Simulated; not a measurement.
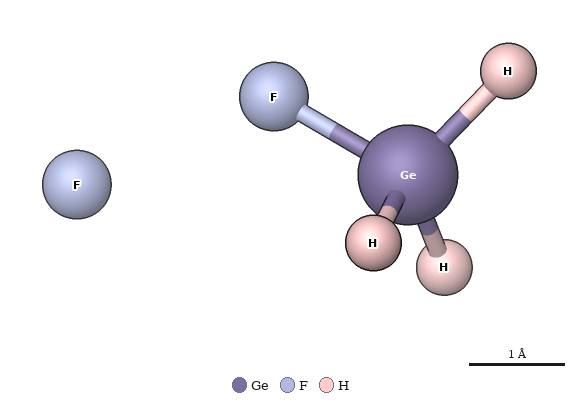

GeH3F2 (multiplicity 2), before the relaxation. A ball-and-stick model, seen at a tilt.

The run was meant to prepare an end point of a later path (reaction) calculation, from a guessed geometry; whether the relaxed structure still is that end point isn't judged here.

Theory: UKS PBE0/def2-SVP.

Input
```yaml
crystal:
  periodic: [false, false, false]
  atoms:
    - { symbol: Ge, position_ang: [0.077972, 0.0, -0.036373] }
    - { symbol: F, position_ang: [0.675405, 0.0, 1.570843] }
    - { symbol: H, position_ang: [1.323495, 0.0, -0.93529] }
    - { symbol: H, position_ang: [-0.756252, 1.278305, -0.198873] }
    - { symbol: H, position_ang: [-0.756252, -1.278305, -0.198873] }
    - { symbol: F, position_ang: [-0.562767, 0.0, 3.549967] }
magnetization:
  spin_polarized: true
  initial_magnetization: 1
basis:
  gaussian: { orbitals: def2-SVP }
hamiltonian:
  xc: pbe0
relax:
  f_tol: 0.03
  max_steps: 50
output:
  orbitals: {}
```

Launched with:
```bash
dft run input.yaml --threads 2 --pin off --max-ram 3072MiB --backend cpu --events-out ev --progress --plain --runs-dir out
```

> Predict the outcome.

F6 moves most after the best rigid fit: 0.80 Å. Largest moves by element: F 0.80 Å, H 0.31 Å, Ge 0.15 Å. Some distances before and after: Ge1–F2 1.715 → 1.769 Å, Ge1–H4 1.535 → 1.530 Å. Over 7 geometry steps the energy falls by 0.099 eV. Largest force component: 1.1 eV/Å at the start, 0.016 eV/Å at the end. Cost: 24 s on 2 threads of Intel(R) Xeon(R) Platinum 8488C (Sapphire Rapids), on a shared host, peak memory 0.25 GiB.

Step by step:

```json
{"step": "0", "E − E(0), eV": "0.0000", "largest force component, eV/Å": "1.1428"}
{"step": "1", "E − E(0), eV": "-0.0241", "largest force component, eV/Å": "0.5671"}
{"step": "2", "E − E(0), eV": "-0.0529", "largest force component, eV/Å": "0.1385"}
{"step": "3", "E − E(0), eV": "-0.0727", "largest force component, eV/Å": "0.2013"}
{"step": "4", "E − E(0), eV": "-0.0880", "largest force component, eV/Å": "0.2531"}
{"step": "5", "E − E(0), eV": "-0.0976", "largest force component, eV/Å": "0.0535"}
{"step": "6", "E − E(0), eV": "-0.0986", "largest force component, eV/Å": "0.0577"}
{"step": "7", "E − E(0), eV": "-0.0991", "largest force component, eV/Å": "0.0159"}
```

The structure at the end:

```xyz
6

Ge    0.0838    0.0000    0.1127
F     1.0049    0.0000    1.6234
H     1.1681    0.0000   -0.9754
H    -0.7486    1.2839    0.1061
H    -0.7486   -1.2839    0.1061
F    -0.7579    0.0000    2.7786
```

After the run, drawn alike:

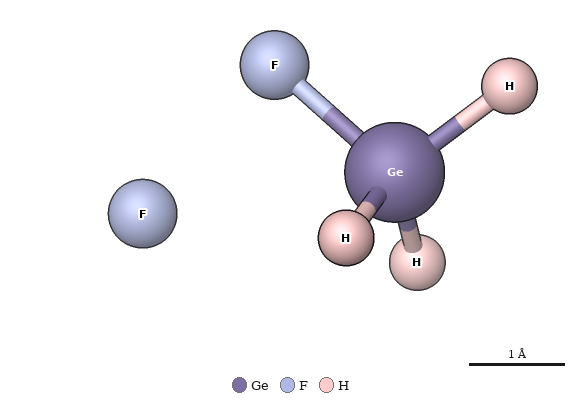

Limits of the set-up: the start holds two separate molecules, 2.3 Å apart at their closest, whose relative position is a soft coordinate and is computed without a dispersion correction.
